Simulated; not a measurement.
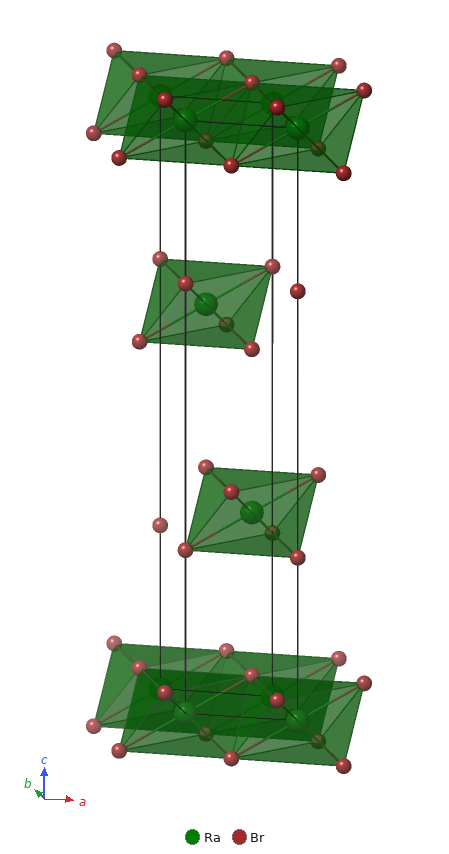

A polyhedral rendering, viewed slightly off an axis. The wireframe shows the conventional unit cell. Some neighbours outside the box are added.

RaBr2, cadmium chloride (CdCl₂) type, space group R-3m (No. 166), a = 5.134 Å, b = 5.134 Å, c = 26.466 Å, α = 90.00°, β = 90.00°, γ = 120.00°. Provenance: a structure type filled with these elements by a generator (whether the compound takes this form wasn't checked). Earlier steps of the study may have refined or changed the cell and positions. A calculation with the program used it as input.

This one geometry was computed with an electronic-structure code (DFT, plane waves, PAW) at five levels of theory: PBE with spin-orbit coupling, r2SCAN, PBEsol, LDA and PBE.

**How does the band gap change with the level of theory?**

LDA: a gap of 4.26 eV on the k-mesh; PBE with spin-orbit coupling: a gap of 4.42 eV on the k-mesh; PBEsol: a gap of 4.48 eV on the k-mesh; PBE: a gap of 4.50 eV, indirect; r2SCAN: a gap of 5.24 eV on the k-mesh.

**Collect the results in a table.**

| level | cutoff (eV) | k-mesh of the run's cell | gap (eV) | pressure (GPa) |
| --- | --- | --- | --- | --- |
| PBE with spin-orbit coupling | 600 | 6×6×6 | 4.42 | 0.0 |
| r2SCAN | 600 | 6×6×6 | 5.24 | -0.1 |
| PBEsol | 600 | 6×6×6 | 4.48 | -0.7 |
| LDA | 600 | 6×6×6 | 4.26 | -1.2 |
| PBE | 600 | 6×6×6 | 4.50 | 0.0 |

Gaps are taken on the k-mesh or band path of each run.

Wall times with 3 atoms in the input: PBEsol single point, 3 s; LDA single point, 3 s; r2SCAN single point, 7 s; PBE single point, 17 s; PBE single point with spin-orbit coupling, 20 s. They ran on 2 threads of AMD EPYC 9R45 (Zen 5). Launch command: `dft run input.yaml --threads 2 --pin off --max-ram 3072MiB --backend cpu --events-out ev --progress --plain --runs-dir out`. This isn't a like-for-like benchmark. The hosts were shared, and the program was a development build.
